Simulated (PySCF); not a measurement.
# C5H8O: the cost of one run

Computed with PySCF 2.14.0, with density-fitted response routines of our own, on a single molecule in the gas phase. Atoms count from 0, in the outputs and in this text.

### 1 Starting geometry

14 atoms, charge 0, multiplicity 1; geometry from: MMFF94s. The atoms were then displaced at random by about 0.03 Å, so the start is not that level's minimum.

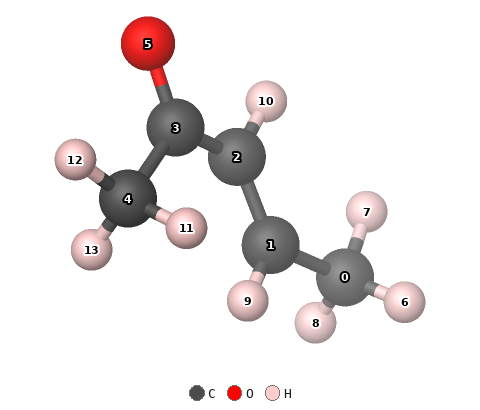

The starting geometry (carbon dark grey, oxygen red, hydrogen pink), atoms numbered; sticks join atoms by distance.

### 2 Relaxing the molecule at PBE0-D3(BJ)/def2-SVP

The job: settings as JSON, then the geometry in Å.

```
{"job": {"xc": "PBE0", "basis": "def2-SVP", "d3": "d3bj", "grid": 1, "shake": 0.03, "kind": "geom"}, "charge": 0, "multiplicity": 1}
C      2.354340    -0.665530     0.142590
C      0.793220    -0.413910     0.083670
C      0.165290     0.769580    -0.204940
C     -1.145090     1.012570    -0.238860
C     -2.197320    -0.156710     0.004800
O     -1.667320     2.150820    -0.494310
H      2.625610    -0.946940     1.121340
H      2.881750     0.353920    -0.099270
H      2.587400    -1.322170    -0.550700
H      0.212260    -1.296530     0.325850
H      0.789450     1.656560    -0.358120
H     -2.021400    -0.520070     1.068030
H     -3.304720     0.252100    -0.072260
H     -2.092910    -0.917510    -0.684590
```

On the command line:

```bash
OMP_NUM_THREADS=1 python probes_run.py task.json out
```

This one command runs all jobs of the session in turn.

**Question.** How long does this first job take on 1 thread of AMD EPYC 7R13, shared host, and how much memory does it need?

About 45 s, with a peak of 0.52 GiB.
